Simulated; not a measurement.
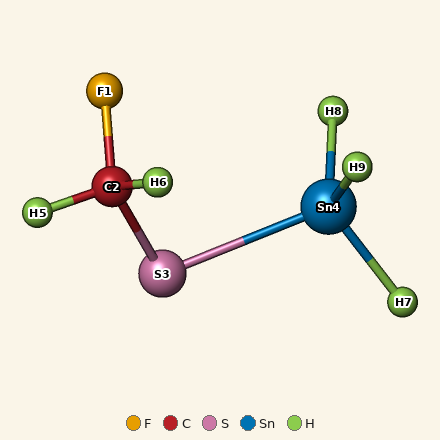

The system is CH₅FSSn, SMILES FC[S][SnH3]; the picture shows the reference structure. 
- Coordinates scanned: (1) angle F1–C2–S3; (2) dihedral F1–C2–S3–Sn4.
- Nothing is relaxed (all other coordinates rigid).
- The scan uses a 13 × 12 grid.
- Points are written as (first, second).
- Energies are in kcal/mol, from the relaxed molecule at the same level.
- Energies and slopes of some neighbouring points disagree (a jump in structure or state, or too coarse a mesh).
- All numbers below come from an electronic-structure code, RKS PBE-D4/def2-TZVP.

Its coordinates:

| atom | x (Å) | y (Å) | z (Å) |
| --- | --- | --- | --- |
| F | 1.8410 | 0.9376 | 0.4474 |
| C | 0.8837 | 1.2684 | -0.5193 |
| S | 0.2772 | -0.1736 | -1.4303 |
| Sn | -0.8863 | -1.2802 | 0.4005 |
| H | 1.3579 | 1.9283 | -1.2605 |
| H | 0.0651 | 1.7909 | -0.0039 |
| H | -2.0804 | -2.2751 | -0.3274 |
| H | 0.2081 | -2.2212 | 1.3294 |
| H | -1.5778 | -0.0213 | 1.3471 |

Range: angle F1–C2–S3 from 87.9 to 137.9°; dihedral F1–C2–S3–Sn4 from −180 to 150°.

### What will the energy surface look like?

The lowest grid point is at (112.9°, 60°), 0.07 kcal/mol from the relaxed molecule at the same level. Some other grid points that lie below all their computed neighbours, which need not make them true minima: (112.9°, −60°) (1.9 kcal/mol higher). The highest grid point, (87.9°, 0°), lies 39.0 kcal/mol above the lowest.

| dihedral F1–C2–S3–Sn4 ↓, angle F1–C2–S3 → | 87.9 | 92.0 | 96.2 | 100.4 | 104.5 | 108.7 | 112.9 | 117.0 | 121.2 | 125.4 | 129.5 | 133.7 | 137.9 |
| --- | --- | --- | --- | --- | --- | --- | --- | --- | --- | --- | --- | --- | --- |
| 150 | 21.5 | 15.3 | 10.6 | 7.3 | 5.3 | 4.4 | 4.6 | 5.7 | 7.8 | 10.9 | 14.7 | 19.5 | 25.3 |
| 120 | 23.7 | 16.6 | 11.0 | 7.1 | 4.6 | 3.2 | 2.9 | 3.7 | 5.5 | 8.2 | 11.7 | 16.3 | 21.8 |
| 90 | 24.2 | 16.3 | 10.2 | 5.8 | 2.9 | 1.2 | 0.7 | 1.2 | 2.8 | 5.3 | 8.7 | 13.1 | 18.5 |
| 60 | 24.6 | 16.3 | 10.0 | 5.4 | 2.4 | 0.6 | 0.1 | 0.6 | 2.2 | 4.7 | 8.2 | 12.6 | 18.0 |
| 30 | 29.5 | 20.1 | 13.0 | 7.8 | 4.5 | 2.5 | 1.9 | 2.4 | 4.0 | 6.6 | 10.1 | 14.6 | 20.1 |
| 0 | 39.1 | 27.9 | 19.2 | 12.8 | 8.5 | 5.8 | 4.6 | 4.7 | 6.0 | 8.4 | 11.8 | 16.3 | 21.7 |
| −30 | 36.2 | 26.1 | 18.0 | 12.1 | 8.0 | 5.3 | 4.1 | 4.2 | 5.4 | 7.8 | 11.1 | 15.5 | 20.9 |
| −60 | 27.4 | 19.0 | 12.4 | 7.7 | 4.5 | 2.6 | 1.9 | 2.4 | 3.8 | 6.3 | 9.7 | 14.1 | 19.5 |
| −90 | 25.1 | 17.3 | 11.3 | 7.0 | 4.2 | 2.5 | 2.1 | 2.7 | 4.3 | 6.8 | 10.3 | 14.7 | 20.1 |
| −120 | 23.6 | 16.6 | 11.2 | 7.3 | 4.9 | 3.6 | 3.4 | 4.3 | 6.1 | 8.9 | 12.5 | 17.1 | 22.7 |
| −150 | 21.0 | 14.9 | 10.2 | 7.0 | 5.1 | 4.2 | 4.4 | 5.6 | 7.7 | 10.8 | 14.7 | 19.6 | 25.4 |
| −180 | 19.9 | 14.2 | 9.9 | 6.9 | 5.2 | 4.6 | 5.0 | 6.3 | 8.6 | 11.8 | 15.8 | 20.8 | 26.7 |

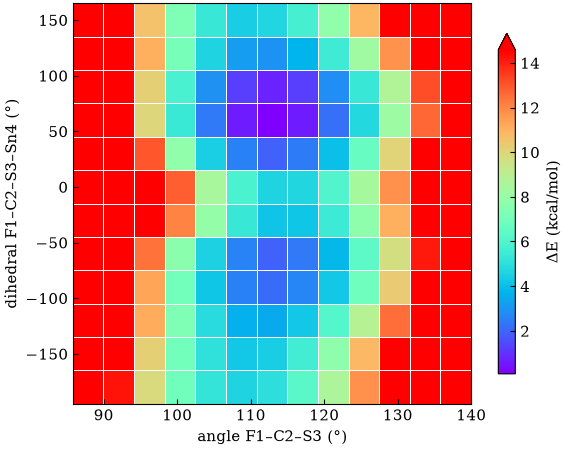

In the figure: one coloured cell a grid point, one colour for all values above the top of the scale.

Each point was launched as `dft run input.yaml --threads 1 --pin off --max-ram 2560MiB --backend cpu --events-out ev --progress --plain --runs-dir out`. Time for the 156 points that were run: 8.5 min on 1 thread of AMD EPYC 9R45 96-Core Processor (Zen 5), with other jobs on the host.
